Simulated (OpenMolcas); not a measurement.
**C$_{4}$N$_{4}$Ni (charge −2): single-point calculation (part 1 of 3)**

The run: single-point calculation of C$_{4}$N$_{4}$Ni, charge −2, multiplicity 3. Method and program: CASPT2/ANO-RCC-VDZP, DKH2 (OpenMolcas 26.06).

The geometry comes from this level: GFN2-xTB.

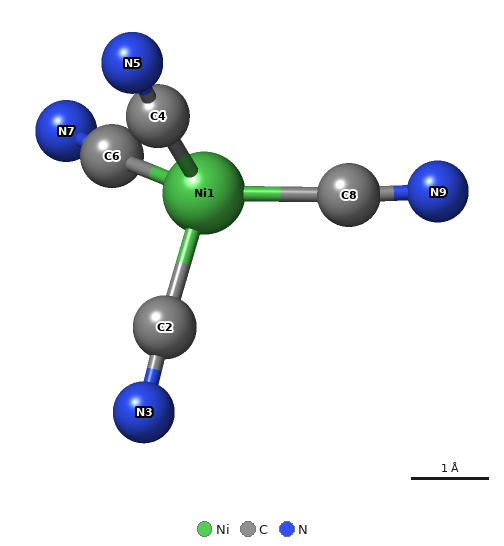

Figure 1. The input geometry (ball-and-stick view, seen at a tilt; atoms are numbered from 1 in the order of the input). Sticks mark near contacts. Bond lengths as drawn: C–N 1.16 Å and C–Ni 1.88 to 1.91 Å.

### Key numbers

```csv
quantity,value
outcome,converged
total energy,−1890.401318 hartree
CASSCF energy,−1888.650037 hartree
basis functions,146
hardware,"1 thread of Arm Neoverse V2, 24 GiB of memory available, shared host"
wall time,39 s
peak memory,0.24 GiB
```

### The input
```
* C4N4Ni CASPT2
>>> EXPORT MOLCAS_PRINT=2

&GATEWAY
 Coord
 9
 bohr
 Ni    -0.32416362     0.01445640    -0.23151035
 C     -0.13770434    -0.11856142     3.31172614
 N     -0.20838010    -0.20573448     5.49921641
 C      3.08501569     0.02373496    -1.22820860
 N      5.13043635     0.03044349    -2.01221817
 C     -1.41130416     3.38523648    -0.89905610
 N     -2.31022798     5.30871312    -1.46529364
 C     -1.45463558    -3.28578020    -1.13179477
 N     -2.36905516    -5.15248946    -1.84286092
 Basis=ANO-RCC-VDZP
 Group=NoSym
 RICD

&SEWARD

&RASSCF
 FileOrb=$CurrDir/step2.RasOrb
 Spin=3
 Nactel=8 0 0
 Inactive=37
 Ras2=5
 OrbListing=Few
 OrbAppear=Compact

&CASPT2
 IPEA=0
 Imaginary=0.1
```

Launch command:
```bash
export MOLCAS_MEM=1860
pymolcas step9.inp > step9.log
```

### The program's output
```
--- Start Module: gateway ---

                                              &GATEWAY

                       available to each process: 1.9 GB of memory, 1 thread

++    Symmetry information:
      ---------------------

                    Character Table for C1

                             E
                    a        1  x, y, xy, Rz, z, xz, Ry, yz, Rx, I
--

++    Basis set information:
      ----------------------

      Basis set label: NI.ANO-RCC...5S4P2D1F.

      Electronic valence basis set:
      ------------------
      Associated Effective Charge  28.000000 au
      Associated Actual Charge     28.000000 au
      Nuclear Model: Point charge

      Shell  nPrim  nBasis  Cartesian Spherical Contaminant
         s      21       5        X
         p      15       4        X
         d      10       2                 X
         f       6       1                 X

      Basis set label: C.ANO-RCC...3S2P1D.

      Electronic valence basis set:
      ------------------
      Associated Effective Charge   6.000000 au
      Associated Actual Charge      6.000000 au
      Nuclear Model: Point charge

      Shell  nPrim  nBasis  Cartesian Spherical Contaminant
         s      14       3        X
         p       9       2        X
         d       4       1                 X

      Basis set label: N.ANO-RCC...3S2P1D.

      Electronic valence basis set:
      ------------------
      Associated Effective Charge   7.000000 au
      Associated Actual Charge      7.000000 au
      Nuclear Model: Point charge

      Shell  nPrim  nBasis  Cartesian Spherical Contaminant
         s      14       3        X
         p       9       2        X
         d       4       1                 X

      Basis set label: C.ANO-RCC...3S2P1D.

      Electronic valence basis set:
      ------------------
      Associated Effective Charge   6.000000 au
      Associated Actual Charge      6.000000 au
      Nuclear Model: Point charge

      Shell  nPrim  nBasis  Cartesian Spherical Contaminant
         s      14       3        X
         p       9       2        X
         d       4       1                 X

      Basis set label: N.ANO-RCC...3S2P1D.

      Electronic valence basis set:
      ------------------
      Associated Effective Charge   7.000000 au
      Associated Actual Charge      7.000000 au
      Nuclear Model: Point charge

      Shell  nPrim  nBasis  Cartesian Spherical Contaminant
         s      14       3        X
         p       9       2        X
         d       4       1                 X

      Basis set label: C.ANO-RCC...3S2P1D.

      Electronic valence basis set:
      ------------------
      Associated Effective Charge   6.000000 au
      Associated Actual Charge      6.000000 au
      Nuclear Model: Point charge

      Shell  nPrim  nBasis  Cartesian Spherical Contaminant
         s      14       3        X
         p       9       2        X
         d       4       1                 X

      Basis set label: N.ANO-RCC...3S2P1D.

      Electronic valence basis set:
      ------------------
      Associated Effective Charge   7.000000 au
      Associated Actual Charge      7.000000 au
      Nuclear Model: Point charge

      Shell  nPrim  nBasis  Cartesian Spherical Contaminant
         s      14       3        X
         p       9       2        X
         d       4       1                 X

      Basis set label: C.ANO-RCC...3S2P1D.

      Electronic valence basis set:
      ------------------
      Associated Effective Charge   6.000000 au
      Associated Actual Charge      6.000000 au
      Nuclear Model: Point charge

      Shell  nPrim  nBasis  Cartesian Spherical Contaminant
         s      14       3        X
         p       9       2        X
         d       4       1                 X

      Basis set label: N.ANO-RCC...3S2P1D.

      Electronic valence basis set:
      ------------------
      Associated Effective Charge   7.000000 au
      Associated Actual Charge      7.000000 au
      Nuclear Model: Point charge

      Shell  nPrim  nBasis  Cartesian Spherical Contaminant
         s      14       3        X
         p       9       2        X
         d       4       1                 X
--

++    Molecular structure info:
      -------------------------

                    ************************************************
                    **** Cartesian Coordinates / bohr, angstrom ****
                    ************************************************

     Center  Label                x              y              z                     x              y              z
        1      NI1             -0.324164       0.014456      -0.231510             -0.171540       0.007650      -0.122510
        2      C2              -0.137704      -0.118561       3.311726             -0.072870      -0.062740       1.752490
        3      N3              -0.208380      -0.205734       5.499216             -0.110270      -0.108870       2.910060
        4      C4               3.085016       0.023735      -1.228209              1.632520       0.012560      -0.649940
        5      N5               5.130436       0.030443      -2.012218              2.714910       0.016110      -1.064820
        6      C6              -1.411304       3.385236      -0.899056             -0.746830       1.791390      -0.475760
        7      N7              -2.310228       5.308713      -1.465294             -1.222520       2.809250      -0.775400
        8      C8              -1.454636      -3.285780      -1.131795             -0.769760      -1.738760      -0.598920
        9      N9              -2.369055      -5.152489      -1.842861             -1.253650      -2.726580      -0.975200

                    ***************************************
                    *    InterNuclear Distances / bohr    *
                    ***************************************

               1 NI1           2 C2            3 N3            4 C4            5 N5            6 C6
    1 NI1      0.000000
    2 C2       3.550632        0.000000
    3 N3       5.736124        2.190367        0.000000
    4 C4       3.551900        5.569307        7.493821        0.000000
    5 N5       5.737930        7.491321        9.218481        2.190539        0.000000
    6 C6       3.604116        5.623997        7.435051        5.623604        7.435599        0.000000
    7 N7       5.787558        7.549509        9.128598        7.556180        9.139078        2.197374
    8 C8       3.602782        5.613418        7.416882        5.618774        7.425339        6.675216
    9 N9       5.785790        7.542488        9.112903        7.544401        9.117777        8.642964

               7 N7            8 C8            9 N9
    7 N7       0.000000
    8 C8       8.643412        0.000000
    9 N9      10.468179        2.196903        0.000000

                    *******************************************
                    *    InterNuclear Distances / angstrom    *
                    *******************************************

               1 NI1           2 C2            3 N3            4 C4            5 N5            6 C6
    1 NI1      0.000000
    2 C2       1.878913        0.000000
    3 N3       3.035426        1.159092        0.000000
    4 C4       1.879585        2.947150        3.965560        0.000000
    5 N5       3.036382        3.964236        4.878210        1.159183        0.000000
    6 C6       1.907216        2.976091        3.934460        2.975883        3.934750        0.000000
    7 N7       3.062644        3.995028        4.830646        3.998558        4.836192        1.162800
    8 C8       1.906510        2.970493        3.924845        2.973327        3.929320        3.532372
    9 N9       3.061708        3.991313        4.822341        3.992325        4.824920        4.573659

               7 N7            8 C8            9 N9
    7 N7       0.000000
    8 C8       4.573897        0.000000
    9 N9       5.539522        1.162551        0.000000
--

            Nuclear Potential Energy            535.26804111 au

--- Stop Module: gateway /rc=_RC_ALL_IS_WELL_ ---
--- Module gateway spent 3 seconds ---

--- Start Module: seward ---

                                              &SEWARD

                       available to each process: 1.9 GB of memory, 1 thread

               SEWARD will generate:
                  Multipole Moment integrals up to order  2
                  Kinetic Energy integrals
                  Nuclear Attraction integrals (point charge)
                  One-Electron Hamiltonian integrals
                  Velocity integrals
                  Relativistic Douglas-Kroll-Hess integrals:
                    - Parametrization         : EXP
                    - DKH order of Hamiltonian: 2
                    - DKH order of Properties : 0
                         - multipole moment operators
                         - electric potential operators
                         - contact operators
                  Orbital angular momentum around ( -0.0889   0.0039  -0.0635 )
                  Velocity quadrupole around ( -0.0889   0.0039  -0.0635 )
                  Atomic mean-field integrals
                  RI decomposed two-electron repulsion integrals stored Cholesky style
                   - acCD auxiliary basis
                   - CD Threshold:   1.00E-04

                   Integrals are discarded if absolute value <: 1.00E-14
                   Integral cutoff threshold is set to       <: 1.00E-16

            Nuclear Potential Energy            535.26804111 au

      Basis set specifications :
      Symmetry species         a
      Basis functions          146

--- Stop Module: seward /rc=_RC_ALL_IS_WELL_ ---
--- Module seward spent 9 seconds ---

--- Start Module: rasscf ---

                                              &RASSCF

                       available to each process: 1.9 GB of memory, 1 thread

      Header of the ONEINT file:
      --------------------------

      OrdInt status: non-squared

      Cartesian coordinates in angstrom:
      -----------------------------------------------------
      No.  Label        X            Y            Z
      -----------------------------------------------------
       1   NI1       -0.17154000   0.00765000  -0.12251000
       2   C2        -0.07287000  -0.06274000   1.75249000
       3   N3        -0.11027000  -0.10887000   2.91006000
       4   C4         1.63252000   0.01256000  -0.64994000
       5   N5         2.71491000   0.01611000  -1.06482000
       6   C6        -0.74683000   1.79139000  -0.47576000
       7   N7        -1.22252000   2.80925000  -0.77540000
       8   C8        -0.76976000  -1.73876000  -0.59892000
       9   N9        -1.25365000  -2.72658000  -0.97520000
      -----------------------------------------------------
      Nuclear repulsion energy =  535.26804111

++    Wave function specifications:
      -----------------------------

      Number of closed shell electrons          74
      Number of electrons in active shells       8
      Max number of holes in RAS1 space          0
      Max nr of electrons in RAS3 space          0
      Number of inactive orbitals               37
      Number of active orbitals                  5
      Number of secondary orbitals             104
      Spin quantum number                      1.0
      State symmetry                             1
--

++    Orbital specifications:
      -----------------------

      Symmetry species                           1
                                                 a
      Frozen orbitals                            0
      Inactive orbitals                         37
      Active orbitals                            5
      RAS1 orbitals                              0
      RAS2 orbitals                              5
      RAS3 orbitals                              0
      Secondary orbitals                       104
      Deleted orbitals                           0
      Number of basis functions                146
--

++    CI expansion specifications:
      ----------------------------

      Number of CSFs                            10
      Number of determinants                    10
      Number of root(s) required                 1
      Root chosen for geometry opt.              1
      CI root used                               1

      highest root included in the CI            1
      max. size of the explicit Hamiltonian     10
--

++    Optimization specifications:
      ----------------------------

      RASSCF algorithm: LK RI/DF
      Maximum number of macro iterations       200
      Maximum number of SX iterations          100
      Threshold for RASSCF energy            1.000E-08
      Threshold for max MO rotation          1.000E-01
      Threshold for max BLB element          1.000E-04
      Level shift parameter                  5.000E-01
      Make Quasi-Newton update
--

      The MO-coefficients are taken from the file:
      step2.RasOrb
      Title: RASSCF average (pseudo-natural) orbitals

      Total molecular charge   -2.00

      ************************************************************************************************************************
      *                                            Wave function control section                                             *
      ************************************************************************************************************************

                                         RASSCF iterations: Energy and convergence statistics
                                         ----------------------------------------------------
```
